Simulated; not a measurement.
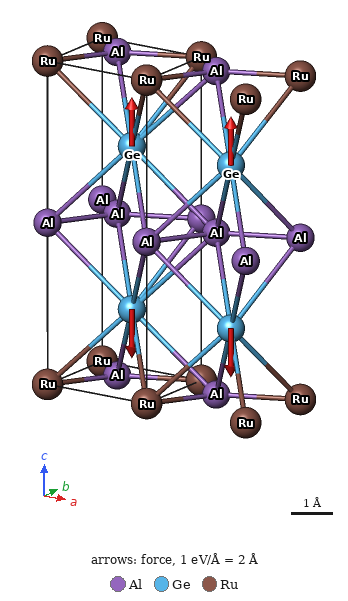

Starting geometry of a crystal of Al$_{3}$Ge$_{2}$Ru (a generated structure, set up in P-6m2) (coarse preliminary run) with the computed forces as red arrows. Style: ball-and-stick. Shown: the cell of the calculation, repeated 2 × 1 × 1 with one cell outlined, slightly off an axis.

All numbers below come from an electronic-structure code, DFT PBE, scalar-relativistic, plane waves, PAW.

Input file:
```yaml
crystal:
  lattice:
    - [3.88793429, 0.0, 0.0]
    - [-1.94396714, 3.36704986, 0.0]
    - [0.0, 0.0, 8.16626549]
  atoms:
    - { symbol: Al, position: [0.0, 0.0, 0.5] }
    - { symbol: Al, position: [0.33333333, 0.66666667, 0.0] }
    - { symbol: Al, position: [0.33333333, 0.66666667, 0.5] }
    - { symbol: Ge, position: [0.66666667, 0.33333333, 0.247867] }
    - { symbol: Ge, position: [0.66666667, 0.33333333, 0.752133] }
    - { symbol: Ru, position: [0.0, 0.0, 0.0] }
basis:
  ecutwfc: 420
kpoints:
  mp_grid: { grid: [6, 6, 2] }
hamiltonian:
  xc: pbe
scf:
  occupations: { method: gaussian, width: 0.1 }
  lower_state_search: "off"
output:
  forces: true
  stress: true
  eigenvalues: true
relax:
  adjacent_minimum: "off"
  f_tol: 0.04
  max_steps: 70
  cell: { stress_tol: 0.4 }
```

Run as
```bash
dft run input.yaml --threads 1 --pin off --max-ram 2560MiB --backend cpu --events-out ev --progress --plain --runs-dir out
```

> Is this structure relaxed? If not, where do the atoms go?

It isn't relaxed: the largest force vector, on Ge atoms, is 0.62 eV/Å. The atoms end up moving mostly along the starting forces (cosine between the two patterns 1.00). Over 7 accepted moves (9 points after the start) the energy falls by 441 meV per atom. The largest force component goes from 0.62 to 0.0071 eV/Å. The pressure goes from 11.39 to −0.01 GPa. The SCF was repeated twice at an unchanged geometry on a basis and grid sized afresh for the cell, which shifted the energy by 3.6 meV per atom at most. The largest moves relative to the cell, 0.14 Å, are those of Ge4 and Ge5. Ge4 goes along −c. Al and Ru stay in place. Cell: a = b 3.888 → 4.341 Å (+11.7 %), c 8.166 → 6.381 Å (−21.9 %). Volume −2.6 %. Among the contacts that change: Al2–Ru6 2.245 → 2.506 Å, Al1–Al3 2.245 → 2.506 Å, Al2–Ge4 3.023 → 2.893 Å, Ge4–Ru6 3.023 → 2.893 Å. Bond angles that change, for instance: Ru6–Ge4–Ru6 80.1° → 97.2°. The space group stays P-6m2 (No. 187). The run took 42 s on 1 thread of Arm Neoverse V2, with other jobs on the host, peak memory 0.36 GiB.

Limits of the set-up: the k-point mesh may be coarse for a cell with partly filled bands.
